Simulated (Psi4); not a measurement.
# Polarizability calculation, with input and output: SiH4O2 (part 1 of 2)

- system: SiH4O2 (Si(OH)2H2), SMILES [H][Si]([H])(O)O
- method: CCSD/aug-pcseg-0, RHF, DKH3 (Psi4 1.11)

The geometry comes from this level: GFN2-xTB (4 decimals).

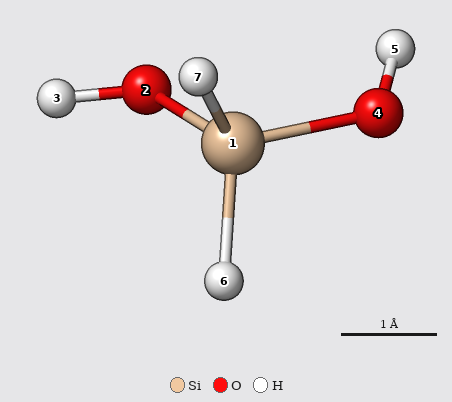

Fig. 1: The structure (ball-and-stick view, seen at a tilt; atoms are numbered from 1 in the order of the input).

Input file (job.py):
```python
import psi4
from rdkit import Chem

psi4.set_memory(1600000000)
psi4.set_num_threads(1)
psi4.set_output_file('run.log', False)

rd = Chem.SDMolSupplier('h4o2si.sdf', removeHs=False, sanitize=False)[0]
xyz = rd.GetConformer().GetPositions()
atoms = '\n'.join(f'{a.GetSymbol()} {x:.4f} {y:.4f} {z:.4f}' for a, (x, y, z) in zip(rd.GetAtoms(), xyz))
geom = psi4.geometry('0 1\n' + atoms + '\nsymmetry c1')

psi4.set_options({
    'scf_type': 'pk',
    'freeze_core': True,
    'omega': [532, 'nm'],
    'screening': 'schwarz',
    'relativistic': 'dkh',
    'dkh_order': 3,
})

energy_value, wavefunction = psi4.properties('ccsd/aug-pcseg-0', properties=['polarizability'], molecule=geom, return_wfn=True)
print(f'total energy {energy_value:.8f} hartree = {energy_value * 27.211386:.5f} eV')
```

File h4o2si.sdf:
```

     RDKit          3D

  7  6  0  0  0  0  0  0  0  0999 V2000
   -0.2522    0.0637   -0.3466 Si  0  0  0  0  0  4  0  0  0  0  0  0
   -0.1977    0.0445    1.2863 O   0  0  0  0  0  0  0  0  0  0  0  0
   -0.9957    0.1270    1.7966 H   0  0  0  0  0  0  0  0  0  0  0  0
    1.2842   -0.0729   -0.8318 O   0  0  0  0  0  0  0  0  0  0  0  0
    1.9337   -0.4339   -0.2342 H   0  0  0  0  0  0  0  0  0  0  0  0
   -0.7268    1.3427   -0.8550 H   0  0  0  0  0  0  0  0  0  0  0  0
   -1.0454   -1.0711   -0.8152 H   0  0  0  0  0  0  0  0  0  0  0  0
  2  1  1  0
  3  2  1  0
  4  1  1  0
  5  4  1  0
  6  1  1  0
  7  1  1  0
M  END
$$$$
```

Run on 1 thread of Intel Xeon (Sapphire Rapids), 64 GiB of memory available, shared host.

Launched with:
```bash
python job.py
```

The program's output:
```
h
    h
    h

    -----------------------------------------------------------------------

    Memory:     1.5 GiB
    Threads:    1
                ecpint, einsums, f̶o̶r̶t̶e̶, gauxc, gcp, g̶d̶m̶a̶, geometric, g̶p̶u̶_̶d̶f̶c̶c̶,
                i̶n̶t̶e̶g̶r̶a̶t̶o̶r̶x̶x̶, i̶p̶i̶, libefp, m̶d̶i̶, m̶p̶2̶d̶, m̶r̶c̶c̶, ooo,
                o̶p̶e̶n̶f̶e̶r̶m̶i̶o̶n̶p̶s̶i̶4̶, pcmsolver, p̶s̶i̶4̶f̶o̶c̶k̶c̶i̶, p̶s̶i̶x̶a̶s̶,
                p̶y̶e̶i̶n̶s̶u̶m̶s̶, r̶e̶s̶p̶, s̶i̶m̶i̶n̶t̶, s̶n̶s̶m̶p̶2̶,
                v̶2̶r̶d̶m̶_̶c̶a̶s̶s̶c̶f̶

   => Loading Basis Set <=

    Name: AUG-PCSEG-0
    Role: ORBITAL
    Keyword: BASIS

         ---------------------------------------------------------
                                   SCF
                              RHF Reference
                        1 Threads,   1525 MiB Core
         ---------------------------------------------------------

  ==> Geometry <==

    Molecular point group: c1
    Full point group: C1

    Geometry (in Angstrom), charge = 0, multiplicity = 1:

       Center              X                  Y                   Z               Mass
    ------------   -----------------  -----------------  -----------------  -----------------
         SI          -0.400360222783     0.043507223779    -0.306977584209    27.976926534650
         O           -0.345860222783     0.024307223779     1.325922415791    15.994914619570
         H           -1.143860222783     0.106807223779     1.836222415791     1.007825032230
         O            1.136039777217    -0.093092776221    -0.792177584209    15.994914619570
         H            1.785539777217    -0.454092776221    -0.194577584209     1.007825032230
         H           -0.874960222783     1.322507223779    -0.815377584209     1.007825032230
         H           -1.193560222783    -1.091292776221    -0.775577584209     1.007825032230

  Running in c1 symmetry.

  Rotational constants: A =      0.73659  B =      0.26825  C =      0.21175 [cm^-1]
  Rotational constants: A =  22082.45037  B =   8042.01928  C =   6348.13509 [MHz]
  Nuclear repulsion =  122.217892280936638

  Charge       = 0
  Multiplicity = 1
  Electrons    = 34
  Nalpha       = 17
  Nbeta        = 17

  ==> Algorithm <==

  SCF Algorithm Type is PK.
  DIIS enabled.
  MOM disabled.
  Fractional occupation disabled.
  Guess Type is SAD.
  Energy threshold   = 1.00e-10
  Density threshold  = 1.00e-10
  Integral threshold = 1.00e-12

  ==> Primary Basis <==

  Basis Set: AUG-PCSEG-0
    Blend: AUG-PCSEG-0
    Number of shells: 35
    Number of basis functions: 55
    Number of Cartesian functions: 55
    Spherical Harmonics?: true
    Max angular momentum: 1

   => Loading Basis Set <=

    Name: (AUG-PCSEG-0 AUX)
    Role: DECON
    Keyword: BASIS_RELATIVISTIC

  ==> Integral Setup <==

  Using in-core PK algorithm.
   Calculation information:
      Number of atoms:                   7
      Number of AO shells:              35
      Number of primitives:             55
      Number of atomic orbitals:        55
      Number of basis functions:        55

      Integral cutoff                 1.00e-12
      Number of threads:                 1

  Performing in-core PK
  Using 2373140 doubles for integral storage.
  We computed 194770 shell quartets total.
  Whereas there are 198765 unique shell quartets.

  ==> DiskJK: Disk-Based J/K Matrices <==

    J tasked:                  Yes
    K tasked:                  Yes
    wK tasked:                  No
    Memory [MiB]:             1144
    Schwarz Cutoff:          1E-12

    Computing 3-order Douglas-Kroll-Hess integrals.
    Adding Douglas-Kroll-Hess corrections to the potential integrals.
  Minimum eigenvalue in the overlap matrix is 9.1367460418E-04.
  Reciprocal condition number of the overlap matrix is 1.1150270488E-04.
    Using symmetric orthogonalization.

  ==> Pre-Iterations <==

  SCF Guess: Superposition of Atomic Densities via on-the-fly atomic UHF (no occupation information).

   -------------------------
    Irrep   Nso     Nmo
   -------------------------
     A         55      55
   -------------------------
    Total      55      55
   -------------------------

  ==> Iterations <==

                        Total Energy        Delta E     RMS |[F,P]|

   @RHF iter SAD:  -440.19740125193482   -4.40197e+02   0.00000e+00
   @RHF iter   1:  -440.71353661457215   -5.16135e-01   1.16517e-02 ADIIS/DIIS
   @RHF iter   2:  -440.81736938402776   -1.03833e-01   7.27045e-03 ADIIS/DIIS
   @RHF iter   3:  -440.87086135829668   -5.34920e-02   6.66375e-04 ADIIS/DIIS
   @RHF iter   4:  -440.87166959459864   -8.08236e-04   5.91037e-05 DIIS
   @RHF iter   5:  -440.87168012926981   -1.05347e-05   2.09949e-05 DIIS
   @RHF iter   6:  -440.87168093597728   -8.06707e-07   7.53579e-06 DIIS
   @RHF iter   7:  -440.87168106959922   -1.33622e-07   1.45211e-06 DIIS
   @RHF iter   8:  -440.87168107843291   -8.83369e-09   2.76277e-07 DIIS
   @RHF iter   9:  -440.87168107877613   -3.43221e-10   5.49397e-08 DIIS
   @RHF iter  10:  -440.87168107879057   -1.44382e-11   1.33244e-08 DIIS
   @RHF iter  11:  -440.87168107879160   -1.02318e-12   1.94636e-09 DIIS
   @RHF iter  12:  -440.87168107879165   -5.68434e-14   3.14343e-10 DIIS
   @RHF iter  13:  -440.87168107879097    6.82121e-13   5.79043e-11 DIIS
  Energy and wave function converged.

  ==> Post-Iterations <==

    Orbital Energies [Eh]
    ---------------------

    Doubly Occupied:

       1A    -68.967372     2A    -20.599868     3A    -20.583917
       4A     -6.166879     5A     -4.330015     6A     -4.329344
       7A     -4.328274     8A     -1.383424     9A     -1.350216
      10A     -0.801934    11A     -0.725259    12A     -0.639869
      13A     -0.600899    14A     -0.548514    15A     -0.534003
      16A     -0.525904    17A     -0.453496

    Virtual:

      18A      0.040337    19A      0.058960    20A      0.070367
      21A      0.083559    22A      0.089071    23A      0.096779
      24A      0.108725    25A      0.137044    26A      0.212863
      27A      0.227286    28A      0.258262    29A      0.307000
      30A      0.312261    31A      0.314884    32A      0.324590
      33A      0.342019    34A      0.364995    35A      0.371988
      36A      0.374673    37A      0.409650    38A      0.430132
      39A      0.448001    40A      0.541955    41A      0.903487
      42A      1.002985    43A      1.022179    44A      1.061596
      45A      1.102131    46A      1.247298    47A      1.259733
      48A      1.709854    49A      1.752500    50A      1.952203
      51A      1.992464    52A      2.046997    53A      2.075116
      54A      2.121551    55A      2.192156

    Final Occupation by Irrep:
              A
    DOCC [    17 ]
    NA   [    17 ]
    NB   [    17 ]

  @RHF Final Energy:  -440.87168107879097

   => Energetics <=

    Nuclear Repulsion Energy =            122.2178922809366384
    One-Electron Energy =                -852.4407706352318428
    Two-Electron Energy =                 289.3511972755042052
    Total Energy =                       -440.8716810787909708

Computation Completed

Properties will be evaluated at   0.000000,   0.000000,   0.000000 [a0]

Properties computed using the SCF density matrix

 Multipole Moments:

 ------------------------------------------------------------------------------------
     Multipole            Electronic (a.u.)      Nuclear  (a.u.)        Total (a.u.)
 ------------------------------------------------------------------------------------

 L = 1.  Multiply by 2.5417464519 to convert [e a0] to [Debye]
 Dipole X            :          0.4141624           -1.3425513           -0.9283889
 Dipole Y            :         -0.0615856           -0.1081951           -0.1697807
 Dipole Z            :          0.4415040            0.0433921            0.4848962
 Magnitude           :                                                    1.0610635

 ------------------------------------------------------------------------------------

	total time  =          1 seconds =       0.02 minutes
   => Loading Basis Set <=

    Name: (AUG-PCSEG-0 AUX)
    Role: DECON
    Keyword: BASIS_RELATIVISTIC

 MINTS: Wrapper to libmints.

   Calculation information:
      Number of threads:                 1
      Number of atoms:                   7
      Number of AO shells:              35
      Number of SO shells:              35
      Number of primitives:             55
      Number of atomic orbitals:        55
      Number of basis functions:        55

      Number of irreps:                  1
      Integral cutoff                 1.00e-12
      Number of functions per irrep: [  55 ]

 OEINTS: Overlap, kinetic, potential, dipole, and quadrupole integrals
         stored in file 35.

      Computing two-electron integrals...done
      Computed 1150841 non-zero two-electron integrals.
        Stored in file 33.

	Wfn Parameters:
	--------------------
	Wavefunction         = CCSD
	Number of irreps     = 1
	Number of MOs        = 55
	Number of active MOs = 48
	AO-Basis             = NONE
	Semicanonical        = false
	Reference            = RHF
	Print Level          = 1

	IRREP	# MOs	# FZDC	# DOCC	# SOCC	# VIRT	# FZVR
	-----	-----	------	------	------	------	------
	 A	   55	    7	    10	    0	    38	    0
	Transforming integrals...
	IWL integrals will be deleted.
	(OO|OO)...
	Presorting SO-basis two-electron integrals.
	Sorting File: SO Ints (nn|nn) nbuckets = 1
	Constructing frozen core operators
	Starting first half-transformation.
	Sorting half-transformed integrals.
	First half integral transformation complete.
	Starting second half-transformation.
	Two-electron integral transformation complete.
	(OO|OV)...
	Starting second half-transformation.
	Two-electron integral transformation complete.
	(OO|VV)...
	Starting second half-transformation.
	Two-electron integral transformation complete.
	(OV|OO)...
	Starting first half-transformation.
	Sorting half-transformed integrals.
	First half integral transformation complete.
	Starting second half-transformation.
	Two-electron integral transformation complete.
	(OV|OV)...
	Starting second half-transformation.
	Two-electron integral transformation complete.
	(OV|VV)...
	Starting second half-transformation.
	Two-electron integral transformation complete.
	(VV|OO)...
	Starting first half-transformation.
	Sorting half-transformed integrals.
	First half integral transformation complete.
	Starting second half-transformation.
	Two-electron integral transformation complete.
	(VV|OV)...
	Starting second half-transformation.
	Two-electron integral transformation complete.
	(VV|VV)...
	Starting second half-transformation.
	Two-electron integral transformation complete.
	Frozen core energy     =   -483.08755571893306

	Size of irrep 0 of <ab|cd> integrals:      2.085 (MW) /     16.681 (MB)
	Total:                                     2.085 (MW) /     16.681 (MB)

	Size of irrep 0 of <ia|bc> integrals:      0.549 (MW) /      4.390 (MB)
	Total:                                     0.549 (MW) /      4.390 (MB)

	Size of irrep 0 of tijab amplitudes:       0.144 (MW) /      1.155 (MB)
	Total:                                     0.144 (MW) /      1.155 (MB)

	Nuclear Rep. energy          =    122.21789228093664
	SCF energy                   =   -440.87168107879097
	One-electron energy          =   -144.87699900519542
	Two-electron energy          =     64.87498136440216
	Reference energy             =   -440.87168107878966

	total time  =          1 seconds =       0.02 minutes
            **************************
            *                        *
            *        CCENERGY        *
            *                        *
            **************************

    Nuclear Rep. energy (wfn)     =  122.217892280936638
    SCF energy          (wfn)     = -440.871681078790971
    Reference energy    (file100) = -440.871681078789663
```

Cost: the Psi4 run behind this (7 atoms in its input) took 20 s of wall time on one thread of Intel Xeon Platinum 8488C (Sapphire Rapids). The machine was shared with other jobs, which can slow a run.
